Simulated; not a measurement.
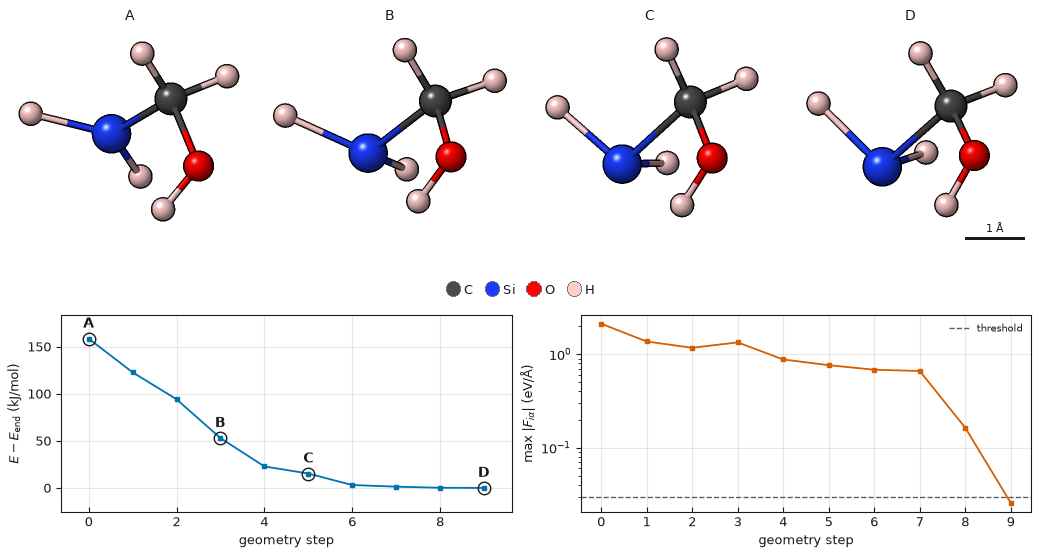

Frames of a relaxation of CH₅OSi (charge −1), marked on the history of the run. Style: ball-and-stick. Shown from a free direction.

All numbers below come from RKS PBE-D4/def2-SVPD.

The input:
```yaml
crystal:
  periodic: [false, false, false]
  atoms:
    - {symbol: C, position_ang: [0.589484, 0.100775, 0.132672]}
    - {symbol: Si, position_ang: [-0.906012, 0.477686, -0.711122]}
    - {symbol: O, position_ang: [0.608426, -1.353068, 1.033136]}
    - {symbol: H, position_ang: [-1.294483, -0.118539, -1.939945]}
    - {symbol: H, position_ang: [-1.756610, 1.521599, -0.260426]}
    - {symbol: H, position_ang: [0.839801, 0.861998, 0.826561]}
    - {symbol: H, position_ang: [1.467590, -0.057425, -0.439605]}
    - {symbol: H, position_ang: [-0.321964, -1.585411, 1.126301]}
basis:
  gaussian: {orbitals: def2-SVPD}
total_charge: -1
hamiltonian: {xc: pbe, dispersion: d4}
relax: {f_tol: 0.03, max_steps: 250}
```

Run as
```bash
dft run in.yaml --threads 2 --pin off --events-out ev --progress --plain --max-ram 4352MiB
```

Q: Describe the path.

A: The largest move after the best rigid fit is that of Si2, 0.61 Å. By element the largest moves are Si 0.61 Å, H 0.42 Å, O 0.20 Å, C 0.15 Å. Among the contacts that change: C1–O3 1.710 → 1.462 Å, C1–Si2 1.758 → 1.978 Å, Si2–H4 1.420 → 1.557 Å, C1–H6 1.060 → 1.116 Å. Bond angles that change, for instance: C1–Si2–H4 123.9° → 99.4°, C1–Si2–H5 121.0° → 99.1°, H4–Si2–H5 114.8° → 94.4°. The energy falls by 158.5 kJ/mol in 9 geometry steps. Largest force component: 2.1 eV/Å at the start, 0.026 eV/Å at the end. The run took 8.5 s on 2 threads of Intel Xeon 6975P-C (shared host). From step 0 to 3: Si2 moves most (0.37 Å), energy −105.6 kJ/mol. From step 3 to 5: H5 moves most (0.27 Å), energy −37.7 kJ/mol. From step 5 to 9: H8 moves most (0.22 Å), energy −15.3 kJ/mol.

| step | E − E(0), kJ/mol | largest force component, eV/Å |
| --- | --- | --- |
| 0 | 0.00 | 2.1210 |
| 1 | -35.79 | 1.3687 |
| 2 | -64.36 | 1.1723 |
| 3 | -105.57 | 1.3385 |
| 4 | -135.69 | 0.8795 |
| 5 | -143.23 | 0.7638 |
| 6 | -155.44 | 0.6829 |
| 7 | -157.17 | 0.6617 |
| 8 | -158.32 | 0.1637 |
| 9 | -158.53 | 0.0257 |
